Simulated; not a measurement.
**Geometry relaxation of GeClO**

The run: geometry relaxation of GeClO, multiplicity 2. Method and program: PBE0/def2-SVP, UKS.

Figures and captions count atoms from 1; the log counts them from 0 in places.

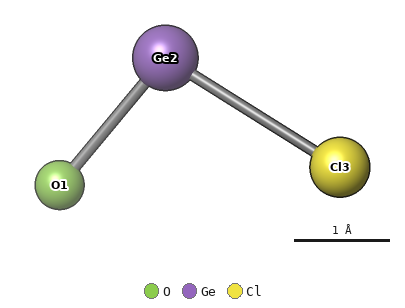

**Figure 1.** The input geometry (ball-and-stick view, seen at a tilt; atoms are numbered from 1 in the order of the input). Sticks mark near contacts.

## Input file
```yaml
crystal:
  periodic: [false, false, false]
  atoms:
    - {symbol: O, position_ang: [0.434500, -0.959500, -0.413800]}
    - {symbol: Ge, position_ang: [0.076600, -2.215900, 0.776900]}
    - {symbol: Cl, position_ang: [-0.991800, -0.995100, 2.277600]}
basis:
  gaussian:
    orbitals: def2-SVP
relax: {}
magnetization:
  spin_polarized: true
  initial_magnetization: 1
hamiltonian:
  xc: {name: PBE0}
```

Launched with:
```bash
dft run run.yaml --threads 1 --pin off --max-ram 3480MiB --events-out events.jsonl --progress --plain --runs-dir runs
```

## The program's output
```
The last accepted step is kept in runs//last_step.txt (removed where the run ends without a failure and the disk answers)
Functional definition: PBE0
  name "PBE0"
  parameter a = 0.25
  parameter kappa = 0.804
  parameter beta = 0.06672455060314922
  exchange = (1 - a)*pbe_x(kappa = kappa, mu = beta*pi^2/3) + a*exact_x
  correlation = pbe_c(beta = beta)
644 factors; integrals over basis functions are off by at most 3.5e-4 eV
mean field evaluation 1: about -71050.8146 eV, gradient 4.6e1 eV
mean field evaluation 2: about -70900.6995 eV, gradient 1.3e2 eV
mean field evaluation 4: about -71059.7571 eV, gradient 1.6e1 eV
mean field evaluation 8: about -71061.2902 eV, gradient 9.3e-1 eV
mean field evaluation 16: about -71061.3270 eV, gradient 3.3e-3 eV
mean field evaluation 32: about -71061.3270 eV, gradient 3.1e-5 eV
mean field -71061.32704404 eV, -2611.4556017711 hartree, gradient 3.1e-5 eV, S^2 0.761637; 3 other end points of the search recorded, 0 dependent functions left out
the calculation of the forces begins
reference -71061.32706162 eV, -2611.4556024169 hartree; 29, 28 occupied and 35, 36 virtual orbitals, 644 factors
relax step   1: F+E_penalty+E_count = -71061.32704404 eV  Δ(F+E_penalty+E_count) = +0.000e0 eV  max|allowed force component| = 7.032e-1 eV/Å  Δτ_max = 0.0000 Å  (68 SCF iters, accepted)
these checks for a lower state are left out or cut short: starts, cluster_reference, orbital_swaps, neighbouring_geometries, increment
644 factors; integrals over basis functions are off by at most 3.2e-4 eV
mean field -71061.34305856 eV, -2611.4561902939 hartree, gradient 2.4e-5 eV, S^2 0.762587; 0 other end points of the search recorded, 0 dependent functions left out
the calculation of the forces begins
reference -71061.34307621 eV, -2611.4561909423 hartree; 29, 28 occupied and 35, 36 virtual orbitals, 644 factors
relax step   2: F+E_penalty+E_count = -71061.34305856 eV  Δ(F+E_penalty+E_count) = -1.601e-2 eV  max|allowed force component| = 5.818e-1 eV/Å  Δτ_max = 0.0284 Å  (45 SCF iters, accepted)
these checks for a lower state are left out or cut short: starts, cluster_reference, orbital_swaps, neighbouring_geometries, increment
644 factors; integrals over basis functions are off by at most 3.3e-4 eV
mean field -71061.24680213 eV, -2611.4526529351 hartree, gradient 7.7e-5 eV, S^2 0.757406; 0 other end points of the search recorded, 0 dependent functions left out
the calculation of the forces begins
reference -71061.24682039 eV, -2611.4526536063 hartree; 29, 28 occupied and 35, 36 virtual orbitals, 644 factors
relax step   3: F+E_penalty+E_count = -71061.24680213 eV  Δ(F+E_penalty+E_count) = +9.626e-2 eV  max|allowed force component| = 3.233e0 eV/Å  Δτ_max = 0.1933 Å  (46 SCF iters, rejected (line search))
these checks for a lower state are left out or cut short: starts, cluster_reference, orbital_swaps, neighbouring_geometries, increment
644 factors; integrals over basis functions are off by at most 2.9e-4 eV
mean field -71061.39068595 eV, -2611.4579405682 hartree, gradient 2.3e-5 eV, S^2 0.763827; 0 other end points of the search recorded, 0 dependent functions left out
the calculation of the forces begins
reference -71061.39070370 eV, -2611.4579412202 hartree; 29, 28 occupied and 35, 36 virtual orbitals, 644 factors
relax step   4: F+E_penalty+E_count = -71061.39068595 eV  Δ(F+E_penalty+E_count) = -4.763e-2 eV  max|allowed force component| = 5.439e-1 eV/Å  Δτ_max = 0.0940 Å  (48 SCF iters, accepted)
these checks for a lower state are left out or cut short: starts, cluster_reference, orbital_swaps, neighbouring_geometries, increment
644 factors; integrals over basis functions are off by at most 3.0e-4 eV
mean field evaluation 64: about -71061.4108 eV, gradient 2.2e-5 eV
mean field -71061.41080286 eV, -2611.4586798508 hartree, gradient 2.2e-5 eV, S^2 0.759717; 0 other end points of the search recorded, 0 dependent functions left out
the calculation of the forces begins
reference -71061.41082091 eV, -2611.4586805142 hartree; 29, 28 occupied and 35, 36 virtual orbitals, 644 factors
relax step   5: F+E_penalty+E_count = -71061.41080286 eV  Δ(F+E_penalty+E_count) = -2.012e-2 eV  max|allowed force component| = 2.856e-1 eV/Å  Δτ_max = 0.0974 Å  (45 SCF iters, accepted)
these checks for a lower state are left out or cut short: starts, cluster_reference, orbital_swaps, neighbouring_geometries, increment
644 factors; integrals over basis functions are off by at most 2.9e-4 eV
mean field -71061.41491204 eV, -2611.4588308603 hartree, gradient 2.3e-5 eV, S^2 0.760720; 0 other end points of the search recorded, 0 dependent functions left out
the calculation of the forces begins
reference -71061.41493005 eV, -2611.4588315225 hartree; 29, 28 occupied and 35, 36 virtual orbitals, 644 factors
relax step   6: F+E_penalty+E_count = -71061.41491204 eV  Δ(F+E_penalty+E_count) = -4.109e-3 eV  max|allowed force component| = 1.609e-2 eV/Å  Δτ_max = 0.0225 Å  (41 SCF iters, accepted)
these checks for a lower state are left out or cut short: starts, cluster_reference, orbital_swaps, neighbouring_geometries, increment
644 factors; integrals over basis functions are off by at most 2.9e-4 eV
mean field -71061.41502110 eV, -2611.4588348684 hartree, gradient 7.4e-5 eV, S^2 0.760935; 0 other end points of the search recorded, 0 dependent functions left out
the calculation of the forces begins
reference -71061.41503911 eV, -2611.4588355302 hartree; 29, 28 occupied and 35, 36 virtual orbitals, 644 factors
relax step   7: F+E_penalty+E_count = -71061.41502110 eV  Δ(F+E_penalty+E_count) = -1.091e-4 eV  max|allowed force component| = 1.231e-2 eV/Å  Δτ_max = 0.0062 Å  (38 SCF iters, accepted)
these checks for a lower state are left out or cut short: starts, cluster_reference, orbital_swaps, neighbouring_geometries, increment
644 factors; integrals over basis functions are off by at most 2.9e-4 eV
mean field -71061.41503167 eV, -2611.4588352568 hartree, gradient 5.0e-5 eV, S^2 0.760899; 0 other end points of the search recorded, 0 dependent functions left out
the calculation of the forces begins
reference -71061.41504968 eV, -2611.4588359186 hartree; 29, 28 occupied and 35, 36 virtual orbitals, 644 factors
relax step   8: F+E_penalty+E_count = -71061.41503167 eV  Δ(F+E_penalty+E_count) = -1.057e-5 eV  max|allowed force component| = 4.595e-4 eV/Å  Δτ_max = 0.0008 Å  (30 SCF iters, accepted)
644 factors; integrals over basis functions are off by at most 2.9e-4 eV
mean field evaluation 96: about -71061.4062 eV, gradient 2.7e-1 eV
```

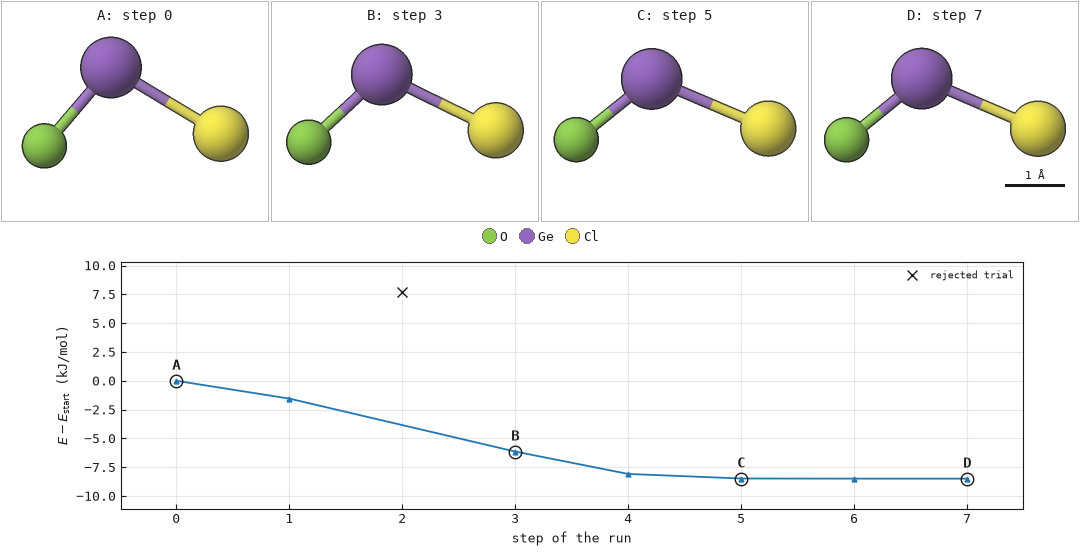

**Figure 2.** Frames of the relaxation (ball-and-stick view, seen on its broad side) above the curves, on which the letters mark them (the first geometry is step 0 here and step 1 in the log).

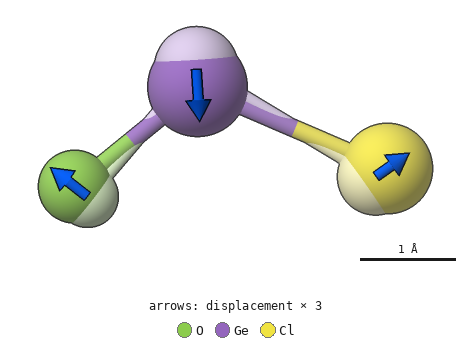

**Figure 3.** Start (faint) and end (solid) with the displacements as blue arrows, magnified 3 times (ball-and-stick view, seen on its broad side). The two geometries are laid on each other by the best rigid fit. After 7 geometry steps the energy has fallen by 8.49 kJ/mol. Largest force component: 0.7 eV/Å at the start, 0.00046 eV/Å at the end. The line search rejected the trial step at point 2 (counted from 0) and went back. Ge2 moves most after the best rigid fit: 0.19 Å. By element the largest moves are Ge 0.19 Å, O 0.17 Å, Cl 0.15 Å. Among the contacts that change: O1–Ge2 1.768 → 1.666 Å, Ge2–Cl3 2.210 → 2.181 Å. Among the angles that change: O1–Ge2–Cl3 99.4° → 117.6°. (Atoms are counted from 1 in the order of the input.)

```
mean field -71061.41503167 eV, -2611.4588352568 hartree, gradient 5.0e-5 eV, S^2 0.760899; 5 other end points of the search recorded, 0 dependent functions left out
the calculation of the forces begins
reference -71061.41504968 eV, -2611.4588359186 hartree; 29, 28 occupied and 35, 36 virtual orbitals, 644 factors
Total energy: -71061.41504968 eV, -2611.4588359186 hartree
Atom 0 at     0.514261    -1.071138    -0.517366 Å, force     0.000103     0.000196    -0.000274 eV/Å
Atom 1 at     0.043264    -2.028550     0.762063 Å, force    -0.000229    -0.000072     0.000460 eV/Å
Atom 2 at    -1.038225    -1.070812     2.396003 Å, force     0.000126    -0.000123    -0.000185 eV/Å
Dipole moment:    -0.053552    -0.395369     0.263833 e Å
```

## Trajectory as extended XYZ (Å, eV, eV/Å), 8 frames, from step=1 to step=8
```
3
Properties=species:S:1:pos:R:3:forces:R:3 step=1 energy=-71061.32704
O     0.4345   -0.9595   -0.4138   -0.1116  -0.5105   0.4203
Ge    0.0766   -2.2159    0.7769   -0.0223   0.7032  -0.2487
Cl   -0.9918   -0.9951    2.2776    0.1339  -0.1928  -0.1716
3
Properties=species:S:1:pos:R:3:forces:R:3 step=2 energy=-71061.34306
O     0.4458   -0.9737   -0.4291   -0.1129  -0.4946   0.4162
Ge    0.0691   -2.1887    0.7798    0.0759   0.5818  -0.3829
Cl   -0.9955   -1.0081    2.2900    0.0370  -0.0872  -0.0333
3
Properties=species:S:1:pos:R:3:forces:R:3 step=3 energy=-71061.24680 accepted=F
O     0.4970   -1.0986   -0.4737    1.2237   2.2673  -3.2333
Ge    0.0510   -2.0012    0.7363   -1.1268  -2.2645   3.0502
Cl   -1.0287   -1.0707    2.3781   -0.0969  -0.0028   0.1831
3
Properties=species:S:1:pos:R:3:forces:R:3 step=4 energy=-71061.39069
O     0.4905   -1.0284   -0.4904   -0.1669  -0.4831   0.5128
Ge    0.0525   -2.0965    0.7728    0.1363   0.5439  -0.4805
Cl   -1.0236   -1.0456    2.3582    0.0306  -0.0608  -0.0323
3
Properties=species:S:1:pos:R:3:forces:R:3 step=5 energy=-71061.41080
O     0.5252   -1.0885   -0.5308    0.0818   0.2285  -0.2479
Ge    0.0398   -2.0012    0.7573   -0.0974  -0.2487   0.2856
Cl   -1.0457   -1.0809    2.4142    0.0156   0.0202  -0.0377
3
Properties=species:S:1:pos:R:3:forces:R:3 step=6 energy=-71061.41491
O     0.5171   -1.0743   -0.5214   -0.0038   0.0133   0.0017
Ge    0.0424   -2.0232    0.7615   -0.0034  -0.0161   0.0131
Cl   -1.0402   -1.0730    2.4006    0.0073   0.0028  -0.0148
3
Properties=species:S:1:pos:R:3:forces:R:3 step=7 energy=-71061.41502
O     0.5142   -1.0708   -0.5174   -0.0017  -0.0049   0.0051
Ge    0.0436   -2.0293    0.7618   -0.0060   0.0123   0.0061
Cl   -1.0384   -1.0704    2.3962    0.0076  -0.0074  -0.0113
3
Properties=species:S:1:pos:R:3:forces:R:3 step=8 energy=-71061.41503
O     0.5143   -1.0711   -0.5174    0.0001   0.0002  -0.0003
Ge    0.0433   -2.0286    0.7621   -0.0002  -0.0001   0.0005
Cl   -1.0382   -1.0708    2.3960    0.0001  -0.0001  -0.0002
```

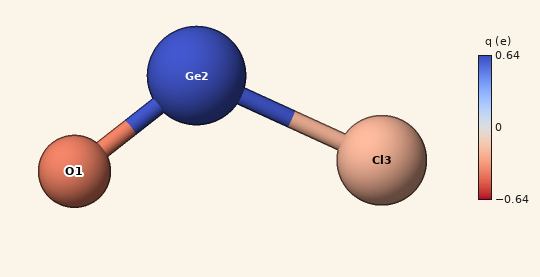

**Figure 4.** Mulliken charges, as the colour of each atom (ball-and-stick view, seen on its broad side; atoms are numbered from 1 in the order of the input). By element: O −0.39, Ge +0.61 and Cl −0.22 e.

## Summary

```json
{"quantity": "outcome", "value": "converged"}
{"quantity": "total energy", "value": "−2611.458836 hartree"}
{"quantity": "basis functions", "value": "64"}
{"quantity": "largest force", "value": "0.001 eV/Å"}
{"quantity": "⟨S²⟩", "value": "0.761"}
{"quantity": "SCF solution under orbital rotations", "value": "stable"}
{"quantity": "dipole moment", "value": "2.30 D"}
{"quantity": "hardware", "value": "1 thread of Arm Neoverse V2, 24 GiB of memory available, shared host"}
{"quantity": "wall time", "value": "25 s"}
{"quantity": "peak memory", "value": "0.14 GiB"}
```
